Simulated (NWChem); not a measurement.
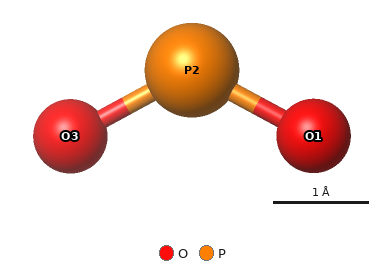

Fig. 1: The structure (ball-and-stick view, seen on its broad side; atoms are numbered from 1 in the order of the input).

Property calculation of PO$_{2}$ (part 1 of 4)

The run: property calculation of PO$_{2}$ (phosphorus dioxide), multiplicity 2. Method and program: SPZ81/pc-0, UKS (NWChem 7.3.0).

The geometry comes from this level: GFN2-xTB.

Input:
```
start o2p
title "phosphorus dioxide"
memory total 2200 mb

geometry autosym 0.001 noautoz
O      0.331710     1.226310     0.317670
P     -0.403940     0.077030    -0.212130
O      0.072230    -1.303340    -0.105540
end

basis spherical bse
O library pc-0
P library pc-0
end

dft
xc slater perdew81
mult 2
grid xfine
convergence energy 1e-07
iterations 200
print medium
end

property
dipole
mulliken
electrondensity
quadrupole
efield
moldenfile
molden_norm janpa
end

task dft property
```

Machine: 1 thread of Intel Xeon (Granite Rapids), 96 GiB of memory available, shared host.

Launch command:
```bash
nwchem o2p.nw > o2p.out
```

Output:
```
Northwest Computational Chemistry Package (NWChem) 7.3.0
             --------------------------------------------------------

           Job information
           ---------------

    nwchem branch   = 7.3.0
    use scalapack   = T
    input           = o2p.nw
    prefix          = o2p.
    data base       = ./o2p.db
    status          = startup
    nproc           =        1

           Memory information
           ------------------

    heap     =     72089600 doubles =      550.0 Mbytes
    stack    =     72089597 doubles =      550.0 Mbytes
    global   =    144179200 doubles =     1100.0 Mbytes (distinct from heap & stack)
    total    =    288358397 doubles =     2200.0 Mbytes
    verify   = yes
    hardfail = no

           Directory information
           ---------------------

  0 permanent = .
  0 scratch   = .

                                NWChem Input Module
                                -------------------

                                phosphorus dioxide
                                ------------------

 Scaling coordinates for geometry "geometry" by  1.889725989
 (inverse scale =  0.529177249)

 C2V symmetry detected

                             Geometry "geometry" -> ""
                             -------------------------

 Output coordinates in angstroms (scale by  1.889725989 to convert to a.u.)

  No.       Tag          Charge          X              Y              Z
 ---- ---------------- ---------- -------------- -------------- --------------
    1 O                    8.0000    -1.28894974     0.00000000     0.33583769
    2 P                   15.0000     0.00000000     0.00000000    -0.35822686
    3 O                    8.0000     1.28894974     0.00000000     0.33583769

      Atomic Mass
      -----------

      O                 15.994910
      P                 30.973760

 Effective nuclear repulsion energy (a.u.)      99.8915645648

            Nuclear Dipole moment (a.u.)
            ----------------------------
        X                 Y               Z
 ---------------- ---------------- ----------------
     0.0000000000     0.0000000000    -0.0000000000

      Symmetry information
      --------------------

 Group name             C2v
 Group number             16
 Group order               4
 No. of unique centers     2

      Symmetry unique atoms

     1    2

            XYZ format geometry
            -------------------
     3
 geometry
 O                    -1.28894974     0.00000000     0.33583769
 P                     0.00000000     0.00000000    -0.35822686
 O                     1.28894974     0.00000000     0.33583769

 ==============================================================================
                                internuclear distances
 ------------------------------------------------------------------------------
       center one      |      center two      | atomic units |  angstroms
 ------------------------------------------------------------------------------
    2 P                |   1 O                |     2.76644  |     1.46394
    3 O                |   2 P                |     2.76644  |     1.46394
 ------------------------------------------------------------------------------
                         number of included internuclear distances:          2
 ==============================================================================

 ==============================================================================
                                 internuclear angles
 ------------------------------------------------------------------------------
        center 1       |       center 2       |       center 3       |  degrees
 ------------------------------------------------------------------------------
    1 O                |   2 P                |   3 O                |   123.40
 ------------------------------------------------------------------------------
                            number of included internuclear angles:          1
 ==============================================================================

                      Basis "ao basis" -> "" (spherical)
                      -----
  [basis functions not shown]

 Summary of "ao basis" -> "" (spherical)
 ------------------------------------------------------------------------------
       Tag                 Description            Shells   Functions and Types
 ---------------- ------------------------------  ------  ---------------------
 O                            pc-0                   5        9   3s2p
 P                            pc-0                   7       13   4s3p

                              NWChem Property Module
                              ----------------------

                                phosphorus dioxide

  itol2e modified to match energy
  convergence criterion.

                                 NWChem DFT Module
                                 -----------------

                                phosphorus dioxide

 Summary of "ao basis" -> "ao basis" (spherical)
 ------------------------------------------------------------------------------
       Tag                 Description            Shells   Functions and Types
 ---------------- ------------------------------  ------  ---------------------
 O                            pc-0                   5        9   3s2p
 P                            pc-0                   7       13   4s3p

      Symmetry analysis of basis
      --------------------------

        a1         14
        a2          2
        b1         10
        b2          5

  Caching 1-el integrals
  itol2e modified to match energy
  convergence criterion.

            General Information
            -------------------
          SCF calculation type: DFT
          Wavefunction type:  spin polarized.
          No. of atoms     :     3
          No. of electrons :    31
           Alpha electrons :    16
            Beta electrons :    15
          Charge           :     0
          Spin multiplicity:     2
          Use of symmetry is: on ; symmetry adaption is: on
          Maximum number of iterations: 200
          AO basis - number of functions:    31
                     number of shells:    17
          Convergence on energy requested:  1.00D-07
          Convergence on density requested:  1.00D-05
          Convergence on gradient requested:  5.00D-04

              XC Information
              --------------
                        Slater Exchange Functional  1.000 local
                Perdew 1981 Correlation Functional  1.000 local

             Grid Information
             ----------------
          Grid used for XC integration:  xfine
          Radial quadrature: Mura-Knowles
          Angular quadrature: Lebedev.
          Tag              B.-S. Rad. Rad. Pts. Rad. Cut. Ang. Pts.
          ---              ---------- --------- --------- ---------
          O                   0.60      100           7.0      1454
          P                   1.00      125           5.0      1454
          Grid pruning is: on
          Number of quadrature shells:   225
          Spatial weights used:  Erf1

          Convergence Information
          -----------------------
          Convergence aids based upon iterative change in
          total energy or number of iterations.
          Levelshifting, if invoked, occurs when the
          HOMO/LUMO gap drops below (HL_TOL):  1.00D-02
          DIIS, if invoked, will attempt to extrapolate
          using up to (NFOCK): 10 stored Fock matrices.

                    Damping( 0%)  Levelshifting(0.5)       DIIS
                  --------------- ------------------- ---------------
          dE  on:    start            ASAP                start
          dE off:    2 iters        200 iters           200 iters

      Screening Tolerance Information
      -------------------------------
          Density screening/tol_rho:  1.00D-11
          AO Gaussian exp screening on grid/accAOfunc:  16
          CD Gaussian exp screening on grid/accCDfunc:  20
          XC Gaussian exp screening on grid/accXCfunc:  20
          Schwarz screening/accCoul:  1.00D-08

      Superposition of Atomic Density Guess
      -------------------------------------

 Sum of atomic energies:        -489.54209272

      Non-variational initial energy
      ------------------------------

 Total energy =    -490.137409
 1-e energy   =    -876.213744
 2-e energy   =     286.184770
 HOMO         =      -0.210876
 LUMO         =      -0.003278

   Symmetry analysis of molecular orbitals - initial alpha
   -------------------------------------------------------

  Numbering of irreducible representations:

     1 a1          2 a2          3 b1          4 b2

  Orbital symmetries:

     1 a1          2 b1          3 a1          4 a1          5 b1
     6 a1          7 b2          8 a1          9 b1         10 a1
    11 b1         12 b2         13 a1         14 a2         15 b1
    16 a1         17 b2         18 a1         19 b1         20 b2
    21 a1         22 b1         23 a2         24 a1         25 a1
    26 b1

   Symmetry analysis of molecular orbitals - initial beta
   ------------------------------------------------------

  Numbering of irreducible representations:

     1 a1          2 a2          3 b1          4 b2

  Orbital symmetries:

     1 a1          2 b1          3 a1          4 a1          5 b1
     6 a1          7 b2          8 a1          9 b1         10 a1
    11 b1         12 b2         13 a1         14 a2         15 b1
    16 a1         17 b2         18 a1         19 b1         20 b2
    21 a1         22 b1         23 a2         24 a1         25 a1
    26 b1

   Time after variat. SCF:      0.0
   Time prior to 1st pass:      0.0

 Grid_pts file          = ./o2p.gridpts.0
 Record size in doubles =  12289        No. of grid_pts per rec  =   3070
 Max. records in memory =    119        Max. recs in file   = *********

           Memory utilization after 1st SCF pass:
           Heap Space remaining (MW):       37.07            37070728
          Stack Space remaining (MW):       72.09            72089172

   convergence    iter        energy       DeltaE   RMS-Dens  Diis-err    time
 ---------------- ----- ----------------- --------- --------- ---------  ------
 d= 0,ls=0.0,diis     1   -488.5268298152 -5.88D+02  3.18D-02  4.22D-01     0.1
                                                     4.44D-02  4.66D-01
 d= 0,ls=0.0,diis     2   -488.0228206342  5.04D-01  2.20D-02  1.35D+00     0.2
                                                     2.94D-02  1.29D+00
 d= 0,ls=0.0,diis     3   -488.7239766792 -7.01D-01  1.97D-03  2.01D-02     0.2
                                                     2.32D-03  2.15D-02
 d= 0,ls=0.0,diis     4   -488.7303083167 -6.33D-03  9.24D-04  1.04D-03     0.2
                                                     1.64D-03  1.29D-03
 d= 0,ls=0.0,diis     5   -488.7310768677 -7.69D-04  1.18D-04  1.48D-05     0.3
                                                     1.03D-04  1.29D-05
  Resetting Diis
 d= 0,ls=0.0,diis     6   -488.7310844934 -7.63D-06  1.72D-05  2.19D-07     0.3
                                                     1.32D-05  3.98D-08
 d= 0,ls=0.0,diis     7   -488.7310846050 -1.12D-07  7.21D-06  1.37D-08     0.4
                                                     7.53D-06  4.86D-09
 d= 0,ls=0.0,diis     8   -488.7310845890  1.60D-08  3.14D-06  4.33D-08     0.4
                                                     5.55D-06  5.27D-08

         Total DFT energy =     -488.731084589023
      One electron energy =     -875.001930750942
           Coulomb energy =      324.421009076972
    Exchange-Corr. energy =      -38.041727479806
 Nuclear repulsion energy =       99.891564564753

 Numeric. integr. density =       31.000000031557

     Total iterative time =      0.4s

                  Occupations of the irreducible representations
                  ----------------------------------------------

                     irrep           alpha         beta
                     --------     --------     --------
                     a1                8.0          7.0
                     a2                1.0          1.0
                     b1                5.0          5.0
                     b2                2.0          2.0

                    DFT Final Alpha Molecular Orbital Analysis
                    ------------------------------------------

 Vector    1  Occ=1.000000D+00  E=-7.608684D+01  Symmetry=a1
              MO Center= -1.2D-20,  3.3D-29, -3.6D-01, r^2= 4.1D-03
   Bfn.  Coefficient  Atom+Function         Bfn.  Coefficient  Atom+Function
  ----- ------------  ---------------      ----- ------------  ---------------
    10      1.032937  2 P  s                 11     -0.055611  2 P  s

 Vector    2  Occ=1.000000D+00  E=-1.868040D+01  Symmetry=b1
              MO Center= -5.2D-09,  1.8D-18,  3.4D-01, r^2= 1.7D+00
   Bfn.  Coefficient  Atom+Function         Bfn.  Coefficient  Atom+Function
  ----- ------------  ---------------      ----- ------------  ---------------
     2      0.554674  1 O  s                 24     -0.554674  3 O  s
     1      0.187537  1 O  s                 23     -0.187537  3 O  s

 Vector    3  Occ=1.000000D+00  E=-1.868031D+01  Symmetry=a1
              MO Center=  5.2D-09,  9.2D-20,  3.4D-01, r^2= 1.7D+00
   Bfn.  Coefficient  Atom+Function         Bfn.  Coefficient  Atom+Function
  ----- ------------  ---------------      ----- ------------  ---------------
     2      0.554740  1 O  s                 24      0.554740  3 O  s
     1      0.187534  1 O  s                 23      0.187534  3 O  s

 Vector    4  Occ=1.000000D+00  E=-6.421424D+00  Symmetry=a1
              MO Center=  6.7D-16, -6.2D-16, -3.5D-01, r^2= 9.1D-02
   Bfn.  Coefficient  Atom+Function         Bfn.  Coefficient  Atom+Function
  ----- ------------  ---------------      ----- ------------  ---------------
    12      0.983395  2 P  s                 10     -0.279512  2 P  s
    11     -0.050536  2 P  s                 13      0.035813  2 P  s

 Vector    5  Occ=1.000000D+00  E=-4.666288D+00  Symmetry=b1
              MO Center=  2.5D-15, -4.0D-18, -3.6D-01, r^2= 8.5D-02
   Bfn.  Coefficient  Atom+Function         Bfn.  Coefficient  Atom+Function
  ----- ------------  ---------------      ----- ------------  ---------------
    14      0.968323  2 P  px                17      0.090192  2 P  px

 Vector    6  Occ=1.000000D+00  E=-4.660813D+00  Symmetry=b2
              MO Center= -1.3D-17, -1.1D-14, -3.6D-01, r^2= 8.4D-02
   Bfn.  Coefficient  Atom+Function         Bfn.  Coefficient  Atom+Function
  ----- ------------  ---------------      ----- ------------  ---------------
    15      0.970270  2 P  py                18      0.083367  2 P  py

 Vector    7  Occ=1.000000D+00  E=-4.659257D+00  Symmetry=a1
              MO Center= -3.1D-15,  1.2D-14, -3.6D-01, r^2= 8.4D-02
   Bfn.  Coefficient  Atom+Function         Bfn.  Coefficient  Atom+Function
  ----- ------------  ---------------      ----- ------------  ---------------
    16      0.969645  2 P  pz                19      0.085236  2 P  pz

 Vector    8  Occ=1.000000D+00  E=-1.021832D+00  Symmetry=a1
              MO Center=  3.7D-15, -3.1D-17,  1.7D-01, r^2= 1.4D+00
   Bfn.  Coefficient  Atom+Function         Bfn.  Coefficient  Atom+Function
  ----- ------------  ---------------      ----- ------------  ---------------
     3      0.498612  1 O  s                 25      0.498612  3 O  s
    13      0.421933  2 P  s                 12     -0.247735  2 P  s
     2     -0.140562  1 O  s                 24     -0.140562  3 O  s
     4      0.107417  1 O  px                26     -0.107417  3 O  px
    19      0.091427  2 P  pz                 7      0.071523  1 O  px
```

Time and hardware: the NWChem run behind this (3 atoms in its input) took 0.98 s (wall time) on one thread of Intel Xeon 6975P-C (Granite Rapids). The machine was shared with other jobs, which can slow a run.
